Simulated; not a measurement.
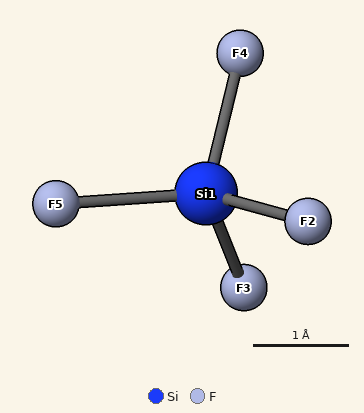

*The input geometry (ball-and-stick view, seen at a tilt; atoms are numbered from 1 in the order of the input).*

SiF4: molecular dynamics (part 1 of 5)

System: SiF4.
Method: RKS PBE-D4/def2-SVP.

It belongs to a series of runs on one base structure; here: dynamics from the last frame of an earlier run. Figures and captions count atoms from 1; the log counts them from 0 in places.

Input file
```yaml
crystal:
  periodic: [false, false, false]
  atoms:
    - { symbol: Si, position_ang: [-0.022249, -0.051769, 0.000652] }
    - { symbol: F, position_ang: [0.047301, 0.094548, 1.609969] }
    - { symbol: F, position_ang: [1.499433, 0.031793, -0.501271] }
    - { symbol: F, position_ang: [-0.72453, 1.300875, -0.495939] }
    - { symbol: F, position_ang: [-0.787597, -1.350687, -0.61211] }
basis:
  gaussian: { orbitals: def2-SVP }
hamiltonian:
  xc: pbe
  dispersion: d4
md:
  timestep: 1.0
  n_steps: 150
  ensemble: nvt_nose_hoover
  temperature: 1000.0
  initial_velocities: maxwell_boltzmann
  seed: 540355
  nose_hoover: { tau: 100.0, chain_length: 3 }
```

Run on 1 thread of Arm Neoverse V1, 24 GiB of memory available, shared host.

Launch command:
```bash
dft run input.yaml --threads 1 --pin off --max-ram 2048MiB --backend cpu --events-out ev --progress --plain --runs-dir out
```

Log
```
Engine: dft, aarch64-unknown-linux-gnu
Functional definition: PBE
  parameter kappa = 0.804
  parameter beta = 0.06672455060314922
  exchange = pbe_x(kappa = kappa, mu = beta*pi^2/3)
  correlation = pbe_c(beta = beta)
788 factors; their error is unknown
mean field evaluation 1: about -18721.2465 eV, gradient 5.7e1 eV
mean field evaluation 2: about -18708.6062 eV, gradient 1.1e2 eV
mean field evaluation 4: about -18726.1602 eV, gradient 1.3e0 eV
mean field evaluation 8: about -18726.1034 eV, gradient 1.7e-2 eV
mean field -18726.10343278 eV, -688.1716081458 hartree, gradient 4.9e-5 eV, S^2 0.000000; 0 other end points of the search recorded, 0 dependent functions left out
the calculation of the forces begins
reference -18726.10345579 eV, -688.1716089915 hartree; 25, 25 occupied and 49, 49 virtual orbitals, 788 factors
md step     0: t =     0.00 fs  T =  1000.0 K  F+E_penalty+E_count = -18726.18878230 eV  E_kin = 0.387780 eV  conserved = -18725.80100231 eV  (22 SCF iters)
these checks for a lower state are left out or cut short: starts, cluster_reference, orbital_swaps, neighbouring_geometries, increment
788 factors; their error is unknown
mean field evaluation 16: about -18726.1468 eV, gradient 4.8e-3 eV
mean field -18726.08715570 eV, -688.1710099741 hartree, gradient 5.6e-5 eV, S^2 0.000000; 0 other end points of the search recorded, 0 dependent functions left out
the calculation of the forces begins
reference -18726.08717871 eV, -688.1710108197 hartree; 25, 25 occupied and 49, 49 virtual orbitals, 788 factors
md step     1: t =     1.00 fs  T =   958.1 K  F+E_penalty+E_count = -18726.17249856 eV  E_kin = 0.371551 eV  conserved = -18725.80094817 eV  (24 SCF iters)
[... from here on the SCF iterations and repeated set-up lines of each step are left out, up to the last step ...]
md step     2: t =     2.00 fs  T =   873.9 K  F+E_penalty+E_count = -18726.13962252 eV  E_kin = 0.338886 eV  conserved = -18725.80074069 eV  (24 SCF iters)
md step     3: t =     3.00 fs  T =   756.2 K  F+E_penalty+E_count = -18726.09360433 eV  E_kin = 0.293225 eV  conserved = -18725.80039514 eV  (23 SCF iters)
md step     4: t =     4.00 fs  T =   619.3 K  F+E_penalty+E_count = -18726.04006169 eV  E_kin = 0.240148 eV  conserved = -18725.79995191 eV  (24 SCF iters)
md step     5: t =     5.00 fs  T =   481.5 K  F+E_penalty+E_count = -18725.98611995 eV  E_kin = 0.186717 eV  conserved = -18725.79947506 eV  (25 SCF iters)
md step     6: t =     6.00 fs  T =   362.2 K  F+E_penalty+E_count = -18725.93937789 eV  E_kin = 0.140446 eV  conserved = -18725.79904672 eV  (25 SCF iters)
md step     7: t =     7.00 fs  T =   278.6 K  F+E_penalty+E_count = -18725.90662138 eV  E_kin = 0.108035 eV  conserved = -18725.79874873 eV  (25 SCF iters)
md step     8: t =     8.00 fs  T =   242.8 K  F+E_penalty+E_count = -18725.89255755 eV  E_kin = 0.094134 eV  conserved = -18725.79864012 eV  (24 SCF iters)
md step     9: t =     9.00 fs  T =   259.0 K  F+E_penalty+E_count = -18725.89890748 eV  E_kin = 0.100452 eV  conserved = -18725.79873886 eV  (25 SCF iters)
md step    10: t =    10.00 fs  T =   323.6 K  F+E_penalty+E_count = -18725.92412614 eV  E_kin = 0.125487 eV  conserved = -18725.79901720 eV  (24 SCF iters)
md step    11: t =    11.00 fs  T =   425.3 K  F+E_penalty+E_count = -18725.96381856 eV  E_kin = 0.164925 eV  conserved = -18725.79941321 eV  (25 SCF iters)
md step    12: t =    12.00 fs  T =   548.1 K  F+E_penalty+E_count = -18726.01168663 eV  E_kin = 0.212560 eV  conserved = -18725.79985137 eV  (25 SCF iters)
md step    13: t =    13.00 fs  T =   674.2 K  F+E_penalty+E_count = -18726.06069982 eV  E_kin = 0.261441 eV  conserved = -18725.80026289 eV  (24 SCF iters)
md step    14: t =    14.00 fs  T =   786.4 K  F+E_penalty+E_count = -18726.10418636 eV  E_kin = 0.304945 eV  conserved = -18725.80059761 eV  (24 SCF iters)
md step    15: t =    15.00 fs  T =   870.6 K  F+E_penalty+E_count = -18726.13665717 eV  E_kin = 0.337602 eV  conserved = -18725.80082566 eV  (24 SCF iters)
md step    16: t =    16.00 fs  T =   917.0 K  F+E_penalty+E_count = -18726.15431688 eV  E_kin = 0.355610 eV  conserved = -18725.80093451 eV  (23 SCF iters)
md step    17: t =    17.00 fs  T =   920.9 K  F+E_penalty+E_count = -18726.15530523 eV  E_kin = 0.357088 eV  conserved = -18725.80092080 eV  (24 SCF iters)
md step    18: t =    18.00 fs  T =   882.3 K  F+E_penalty+E_count = -18726.13976051 eV  E_kin = 0.342149 eV  conserved = -18725.80078950 eV  (24 SCF iters)
md step    19: t =    19.00 fs  T =   806.7 K  F+E_penalty+E_count = -18726.10975758 eV  E_kin = 0.312838 eV  conserved = -18725.80055046 eV  (24 SCF iters)
md step    20: t =    20.00 fs  T =   703.9 K  F+E_penalty+E_count = -18726.06914132 eV  E_kin = 0.272969 eV  conserved = -18725.80022105 eV  (25 SCF iters)
md step    21: t =    21.00 fs  T =   587.5 K  F+E_penalty+E_count = -18726.02321660 eV  E_kin = 0.227805 eV  conserved = -18725.79983162 eV  (24 SCF iters)
md step    22: t =    22.00 fs  T =   473.3 K  F+E_penalty+E_count = -18725.97823593 eV  E_kin = 0.183552 eV  conserved = -18725.79942689 eV  (25 SCF iters)
md step    23: t =    23.00 fs  T =   378.1 K  F+E_penalty+E_count = -18725.94066437 eV  E_kin = 0.146621 eV  conserved = -18725.79906417 eV  (25 SCF iters)
md step    24: t =    24.00 fs  T =   316.5 K  F+E_penalty+E_count = -18725.91626417 eV  E_kin = 0.122722 eV  conserved = -18725.79880560 eV  (25 SCF iters)
md step    25: t =    25.00 fs  T =   298.9 K  F+E_penalty+E_count = -18725.90912852 eV  E_kin = 0.115922 eV  conserved = -18725.79870320 eV  (24 SCF iters)
md step    26: t =    26.00 fs  T =   329.7 K  F+E_penalty+E_count = -18725.92087449 eV  E_kin = 0.127841 eV  conserved = -18725.79878515 eV  (24 SCF iters)
md step    27: t =    27.00 fs  T =   405.5 K  F+E_penalty+E_count = -18725.95021264 eV  E_kin = 0.157237 eV  conserved = -18725.79904539 eV  (24 SCF iters)
md step    28: t =    28.00 fs  T =   516.0 K  F+E_penalty+E_count = -18725.99304378 eV  E_kin = 0.200092 eV  conserved = -18725.79944320 eV  (25 SCF iters)
md step    29: t =    29.00 fs  T =   645.3 K  F+E_penalty+E_count = -18726.04308860 eV  E_kin = 0.250221 eV  conserved = -18725.79991324 eV  (24 SCF iters)
md step    30: t =    30.00 fs  T =   774.3 K  F+E_penalty+E_count = -18726.09290415 eV  E_kin = 0.300269 eV  conserved = -18725.80038028 eV  (24 SCF iters)
md step    31: t =    31.00 fs  T =   884.2 K  F+E_penalty+E_count = -18726.13505614 eV  E_kin = 0.342858 eV  conserved = -18725.80077586 eV  (24 SCF iters)
md step    32: t =    32.00 fs  T =   958.5 K  F+E_penalty+E_count = -18726.16321044 eV  E_kin = 0.371677 eV  conserved = -18725.80104770 eV  (23 SCF iters)
md step    33: t =    33.00 fs  T =   986.0 K  F+E_penalty+E_count = -18726.17298685 eV  E_kin = 0.382335 eV  conserved = -18725.80116196 eV  (24 SCF iters)
md step    34: t =    34.00 fs  T =   961.7 K  F+E_penalty+E_count = -18726.16251467 eV  E_kin = 0.372923 eV  conserved = -18725.80110382 eV  (24 SCF iters)
md step    35: t =    35.00 fs  T =   887.8 K  F+E_penalty+E_count = -18726.13268311 eV  E_kin = 0.344277 eV  conserved = -18725.80087526 eV  (24 SCF iters)
md step    36: t =    36.00 fs  T =   773.5 K  F+E_penalty+E_count = -18726.08709877 eV  E_kin = 0.299939 eV  conserved = -18725.80049991 eV  (24 SCF iters)
md step    37: t =    37.00 fs  T =   633.8 K  F+E_penalty+E_count = -18726.03171871 eV  E_kin = 0.245790 eV  conserved = -18725.80002100 eV  (23 SCF iters)
md step    38: t =    38.00 fs  T =   488.3 K  F+E_penalty+E_count = -18725.97414331 eV  E_kin = 0.189349 eV  conserved = -18725.79950399 eV  (24 SCF iters)
md step    39: t =    39.00 fs  T =   357.7 K  F+E_penalty+E_count = -18725.92256283 eV  E_kin = 0.138726 eV  conserved = -18725.79903113 eV  (25 SCF iters)
md step    40: t =    40.00 fs  T =   261.3 K  F+E_penalty+E_count = -18725.88445663 eV  E_kin = 0.101335 eV  conserved = -18725.79868681 eV  (25 SCF iters)
md step    41: t =    41.00 fs  T =   213.0 K  F+E_penalty+E_count = -18725.86527499 eV  E_kin = 0.082602 eV  conserved = -18725.79853609 eV  (23 SCF iters)
md step    42: t =    42.00 fs  T =   219.1 K  F+E_penalty+E_count = -18725.86742745 eV  E_kin = 0.084973 eV  conserved = -18725.79860486 eV  (24 SCF iters)
md step    43: t =    43.00 fs  T =   277.2 K  F+E_penalty+E_count = -18725.88987074 eV  E_kin = 0.107495 eV  conserved = -18725.79887172 eV  (25 SCF iters)
md step    44: t =    44.00 fs  T =   376.8 K  F+E_penalty+E_count = -18725.92841757 eV  E_kin = 0.146114 eV  conserved = -18725.79927605 eV  (25 SCF iters)
md step    45: t =    45.00 fs  T =   501.7 K  F+E_penalty+E_count = -18725.97665192 eV  E_kin = 0.194550 eV  conserved = -18725.79973784 eV  (24 SCF iters)
md step    46: t =    46.00 fs  T =   633.1 K  F+E_penalty+E_count = -18726.02715982 eV  E_kin = 0.245498 eV  conserved = -18725.80018008 eV  (24 SCF iters)
md step    47: t =    47.00 fs  T =   752.5 K  F+E_penalty+E_count = -18726.07274548 eV  E_kin = 0.291823 eV  conserved = -18725.80054244 eV  (24 SCF iters)
md step    48: t =    48.00 fs  T =   844.6 K  F+E_penalty+E_count = -18726.10740219 eV  E_kin = 0.327525 eV  conserved = -18725.80078760 eV  (24 SCF iters)
md step    49: t =    49.00 fs  T =   898.4 K  F+E_penalty+E_count = -18726.12694423 eV  E_kin = 0.348382 eV  conserved = -18725.80089901 eV  (24 SCF iters)
md step    50: t =    50.00 fs  T =   908.4 K  F+E_penalty+E_count = -18726.12932221 eV  E_kin = 0.352277 eV  conserved = -18725.80087402 eV  (24 SCF iters)
md step    51: t =    51.00 fs  T =   875.0 K  F+E_penalty+E_count = -18726.11469953 eV  E_kin = 0.339295 eV  conserved = -18725.80071984 eV  (24 SCF iters)
md step    52: t =    52.00 fs  T =   803.6 K  F+E_penalty+E_count = -18726.08535575 eV  E_kin = 0.311634 eV  conserved = -18725.80045195 eV  (24 SCF iters)
md step    53: t =    53.00 fs  T =   704.9 K  F+E_penalty+E_count = -18726.04544058 eV  E_kin = 0.273365 eV  conserved = -18725.80009476 eV  (25 SCF iters)
md step    54: t =    54.00 fs  T =   593.2 K  F+E_penalty+E_count = -18726.00056380 eV  E_kin = 0.230027 eV  conserved = -18725.79968522 eV  (25 SCF iters)
md step    55: t =    55.00 fs  T =   484.9 K  F+E_penalty+E_count = -18725.95719292 eV  E_kin = 0.188029 eV  conserved = -18725.79927195 eV  (25 SCF iters)
md step    56: t =    56.00 fs  T =   396.8 K  F+E_penalty+E_count = -18725.92186884 eV  E_kin = 0.153872 eV  conserved = -18725.79891145 eV  (24 SCF iters)
md step    57: t =    57.00 fs  T =   343.6 K  F+E_penalty+E_count = -18725.90030641 eV  E_kin = 0.133260 eV  conserved = -18725.79865880 eV  (24 SCF iters)
md step    58: t =    58.00 fs  T =   335.9 K  F+E_penalty+E_count = -18725.89652002 eV  E_kin = 0.130236 eV  conserved = -18725.79855776 eV  (24 SCF iters)
md step    59: t =    59.00 fs  T =   377.8 K  F+E_penalty+E_count = -18725.91214521 eV  E_kin = 0.146509 eV  conserved = -18725.79862761 eV  (24 SCF iters)
md step    60: t =    60.00 fs  T =   467.1 K  F+E_penalty+E_count = -18725.94612615 eV  E_kin = 0.181133 eV  conserved = -18725.79885820 eV  (25 SCF iters)
md step    61: t =    61.00 fs  T =   594.7 K  F+E_penalty+E_count = -18725.99485162 eV  E_kin = 0.230630 eV  conserved = -18725.79921339 eV  (25 SCF iters)
md step    62: t =    62.00 fs  T =   746.6 K  F+E_penalty+E_count = -18726.05270677 eV  E_kin = 0.289510 eV  conserved = -18725.79963909 eV  (25 SCF iters)
md step    63: t =    63.00 fs  T =   905.4 K  F+E_penalty+E_count = -18726.11290956 eV  E_kin = 0.351090 eV  conserved = -18725.80007580 eV  (25 SCF iters)
md step    64: t =    64.00 fs  T =  1053.2 K  F+E_penalty+E_count = -18726.16844750 eV  E_kin = 0.408403 eV  conserved = -18725.80046951 eV  (23 SCF iters)
md step    65: t =    65.00 fs  T =  1173.5 K  F+E_penalty+E_count = -18726.21294991 eV  E_kin = 0.455073 eV  conserved = -18725.80077714 eV  (24 SCF iters)
md step    66: t =    66.00 fs  T =  1253.4 K  F+E_penalty+E_count = -18726.24140119 eV  E_kin = 0.486032 eV  conserved = -18725.80096785 eV  (24 SCF iters)
md step    67: t =    67.00 fs  T =  1284.4 K  F+E_penalty+E_count = -18726.25066955 eV  E_kin = 0.498062 eV  conserved = -18725.80101967 eV  (24 SCF iters)
md step    68: t =    68.00 fs  T =  1264.1 K  F+E_penalty+E_count = -18726.23987387 eV  E_kin = 0.490183 eV  conserved = -18725.80091842 eV  (24 SCF iters)
md step    69: t =    69.00 fs  T =  1196.2 K  F+E_penalty+E_count = -18726.21060077 eV  E_kin = 0.463874 eV  conserved = -18725.80066275 eV  (24 SCF iters)
md step    70: t =    70.00 fs  T =  1091.1 K  F+E_penalty+E_count = -18726.16692476 eV  E_kin = 0.423111 eV  conserved = -18725.80026695 eV  (24 SCF iters)
md step    71: t =    71.00 fs  T =   964.7 K  F+E_penalty+E_count = -18726.11514204 eV  E_kin = 0.374091 eV  conserved = -18725.79977302 eV  (24 SCF iters)
md step    72: t =    72.00 fs  T =   837.0 K  F+E_penalty+E_count = -18726.06308423 eV  E_kin = 0.324557 eV  conserved = -18725.79925203 eV  (25 SCF iters)
md step    73: t =    73.00 fs  T =   728.9 K  F+E_penalty+E_count = -18726.01898035 eV  E_kin = 0.282668 eV  conserved = -18725.79879807 eV  (24 SCF iters)
md step    74: t =    74.00 fs  T =   659.0 K  F+E_penalty+E_count = -18725.98998720 eV  E_kin = 0.255552 eV  conserved = -18725.79850656 eV  (23 SCF iters)
md step    75: t =    75.00 fs  T =   639.2 K  F+E_penalty+E_count = -18725.98071591 eV  E_kin = 0.247852 eV  conserved = -18725.79844433 eV  (24 SCF iters)
md step    76: t =    76.00 fs  T =   672.3 K  F+E_penalty+E_count = -18725.99219984 eV  E_kin = 0.260709 eV  conserved = -18725.79862445 eV  (24 SCF iters)
md step    77: t =    77.00 fs  T =   751.8 K  F+E_penalty+E_count = -18726.02167279 eV  E_kin = 0.291521 eV  conserved = -18725.79900051 eV  (24 SCF iters)
md step    78: t =    78.00 fs  T =   862.8 K  F+E_penalty+E_count = -18726.06324592 eV  E_kin = 0.334583 eV  conserved = -18725.79948381 eV  (23 SCF iters)
md step    79: t =    79.00 fs  T =   986.0 K  F+E_penalty+E_count = -18726.10923800 eV  E_kin = 0.382369 eV  conserved = -18725.79997390 eV  (24 SCF iters)
md step    80: t =    80.00 fs  T =  1101.2 K  F+E_penalty+E_count = -18726.15171305 eV  E_kin = 0.427026 eV  conserved = -18725.80038718 eV  (24 SCF iters)
md step    81: t =    81.00 fs  T =  1190.6 K  F+E_penalty+E_count = -18726.18379867 eV  E_kin = 0.461687 eV  conserved = -18725.80067257 eV  (24 SCF iters)
md step    82: t =    82.00 fs  T =  1241.2 K  F+E_penalty+E_count = -18726.20053847 eV  E_kin = 0.481327 eV  conserved = -18725.80081081 eV  (23 SCF iters)
md step    83: t =    83.00 fs  T =  1245.9 K  F+E_penalty+E_count = -18726.19925197 eV  E_kin = 0.483148 eV  conserved = -18725.80080858 eV  (24 SCF iters)
md step    84: t =    84.00 fs  T =  1203.2 K  F+E_penalty+E_count = -18726.17949853 eV  E_kin = 0.466575 eV  conserved = -18725.80068488 eV  (24 SCF iters)
md step    85: t =    85.00 fs  T =  1116.6 K  F+E_penalty+E_count = -18726.14281258 eV  E_kin = 0.433005 eV  conserved = -18725.80046642 eV  (24 SCF iters)
md step    86: t =    86.00 fs  T =   994.0 K  F+E_penalty+E_count = -18726.09232907 eV  E_kin = 0.385455 eV  conserved = -18725.80017804 eV  (23 SCF iters)
md step    87: t =    87.00 fs  T =   846.3 K  F+E_penalty+E_count = -18726.03239169 eV  E_kin = 0.328175 eV  conserved = -18725.79984421 eV  (24 SCF iters)
md step    88: t =    88.00 fs  T =   686.6 K  F+E_penalty+E_count = -18725.96815248 eV  E_kin = 0.266247 eV  conserved = -18725.79949020 eV  (24 SCF iters)
md step    89: t =    89.00 fs  T =   529.1 K  F+E_penalty+E_count = -18725.90515104 eV  E_kin = 0.205170 eV  conserved = -18725.79914417 eV  (24 SCF iters)
md step    90: t =    90.00 fs  T =   387.8 K  F+E_penalty+E_count = -18725.84885353 eV  E_kin = 0.150396 eV  conserved = -18725.79883575 eV  (25 SCF iters)
md step    91: t =    91.00 fs  T =   275.5 K  F+E_penalty+E_count = -18725.80415862 eV  E_kin = 0.106841 eV  conserved = -18725.79859699 eV  (24 SCF iters)
md step    92: t =    92.00 fs  T =   202.1 K  F+E_penalty+E_count = -18725.77488786 eV  E_kin = 0.078378 eV  conserved = -18725.79845622 eV  (25 SCF iters)
md step    93: t =    93.00 fs  T =   173.8 K  F+E_penalty+E_count = -18725.76332553 eV  E_kin = 0.067378 eV  conserved = -18725.79843366 eV  (24 SCF iters)
md step    94: t =    94.00 fs  T =   191.8 K  F+E_penalty+E_count = -18725.76988470 eV  E_kin = 0.074376 eV  conserved = -18725.79853718 eV  (25 SCF iters)
md step    95: t =    95.00 fs  T =   252.5 K  F+E_penalty+E_count = -18725.79297747 eV  E_kin = 0.097924 eV  conserved = -18725.79875866 eV  (25 SCF iters)
md step    96: t =    96.00 fs  T =   347.4 K  F+E_penalty+E_count = -18725.82913857 eV  E_kin = 0.134709 eV  conserved = -18725.79907276 eV  (25 SCF iters)
md step    97: t =    97.00 fs  T =   463.9 K  F+E_penalty+E_count = -18725.87340404 eV  E_kin = 0.179902 eV  conserved = -18725.79944371 eV  (24 SCF iters)
md step    98: t =    98.00 fs  T =   587.2 K  F+E_penalty+E_count = -18725.91987877 eV  E_kin = 0.227709 eV  conserved = -18725.79982827 eV  (24 SCF iters)
md step    99: t =    99.00 fs  T =   701.5 K  F+E_penalty+E_count = -18725.96241525 eV  E_kin = 0.272031 eV  conserved = -18725.80018372 eV  (24 SCF iters)
md step   100: t =   100.00 fs  T =   792.1 K  F+E_penalty+E_count = -18725.99530615 eV  E_kin = 0.307151 eV  conserved = -18725.80047069 eV  (24 SCF iters)
md step   101: t =   101.00 fs  T =   846.8 K  F+E_penalty+E_count = -18726.01393241 eV  E_kin = 0.328388 eV  conserved = -18725.80065508 eV  (24 SCF iters)
md step   102: t =   102.00 fs  T =   857.9 K  F+E_penalty+E_count = -18726.01533253 eV  E_kin = 0.332676 eV  conserved = -18725.80070563 eV  (24 SCF iters)
md step   103: t =   103.00 fs  T =   822.8 K  F+E_penalty+E_count = -18725.99868701 eV  E_kin = 0.319063 eV  conserved = -18725.80060166 eV  (23 SCF iters)
md step   104: t =   104.00 fs  T =   745.4 K  F+E_penalty+E_count = -18725.96565696 eV  E_kin = 0.289063 eV  conserved = -18725.80033469 eV  (24 SCF iters)
```

The PBE-D4/def2-SVP dynamics run behind this (5 atoms in its input) took 3.8 min of wall time on one thread of Arm Neoverse V1. The machine was shared, so the time is rough. The program was a development build.
